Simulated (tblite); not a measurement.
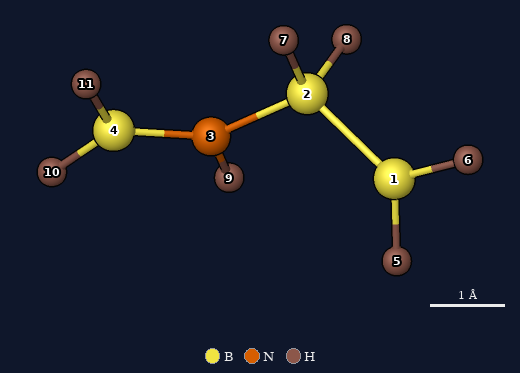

Fig. 1: The input geometry (ball-and-stick view, seen at a tilt; atoms are numbered from 1 in the order of the input). Bond lengths as drawn: B–B 1.68 Å, B–H 1.19 to 1.25 Å, B–N 1.36 to 1.57 Å and H–N 1.01 Å.

# B$_{3}$NH$_{7}$ (charge −1): frequency calculation

System: B$_{3}$NH$_{7}$, charge −1.
Method: GFN2-xTB harmonic vibrations, gas phase (tblite 0.8.0).

It belongs to a series of runs on one base structure; here: H on B replaced by BH2.

### The input
```
{"job": {"kind": "ir", "xc": "GFN2-xTB", "basis": "xTB"}, "charge": -1, "multiplicity": 1}
B     -1.877530     0.237088    -0.519589
B     -0.579824    -0.432003     0.308175
N      0.818845    -0.135375    -0.332418
B      1.968603     0.401234     0.156686
H     -1.845909     0.675420    -1.633504
H     -2.996531     0.207120    -0.098492
H     -0.522884    -0.189458     1.499157
H     -0.762683    -1.660245     0.206315
H      0.806351    -0.385599    -1.312854
H      2.930555     0.554005    -0.553012
H      2.066431     0.730484     1.293495
```

The first line tells a small driver script what to run in tblite; the rest is the geometry in Å.

Launch command:
```bash
OMP_NUM_THREADS=1 python <driver script> task.json out
```

### What the program printed
```
mode    cm-1     km/mol
  1      64.6      0.79
  2     175.6      3.51
  3     233.7      7.14
  4     290.9      5.70
  5     386.7      6.77
  6     401.5      2.34
  7     627.3      6.94
  8     786.0      2.90
  9     793.6     25.14
 10     825.8    113.56
 11     839.0     47.73
 12     861.7     98.22
 13     924.0     57.01
 14     994.1    107.86
 15    1082.9    160.13
 16    1179.2     95.11
 17    1206.5     83.93
 18    1243.2    166.80
 19    1271.9     19.06
 20    1482.6    213.81
 21    1933.7    659.17
 22    2200.6    406.33
 23    2274.2    554.49
 24    2351.3    511.87
 25    2408.6    403.84
 26    2454.0    326.39
 27    3387.5     67.00
```

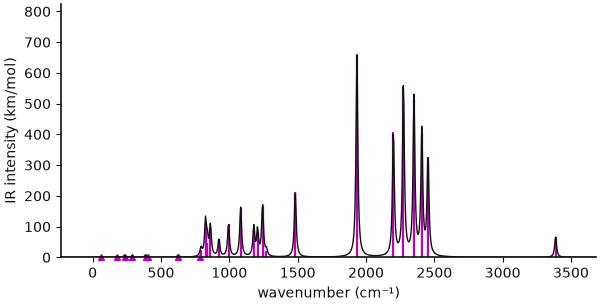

Fig. 2: Harmonic infrared spectrum, unscaled: sticks (degenerate modes added up, dark ones marked on the axis) with a Lorentzian envelope of 16 cm⁻¹ full width, scaled to the tallest stick. 27 modes from 65 to 3388 cm⁻¹, none imaginary. The strongest line is at 1934 cm⁻¹ (659 km/mol).

### Key numbers

| quantity | value |
| --- | --- |
| outcome | converged |
| total energy | −282.9255 eV |
| zero-point energy | 46.7200 kcal/mol |
| hardware | 1 CPU thread, shared host |
| peak memory | 0.18 GiB |

Time and hardware: the GFN2-xTB harmonic vibrations run behind this (11 atoms in its input) took 0.23 s on one thread of Arm Neoverse N1. The machine was shared with other jobs.
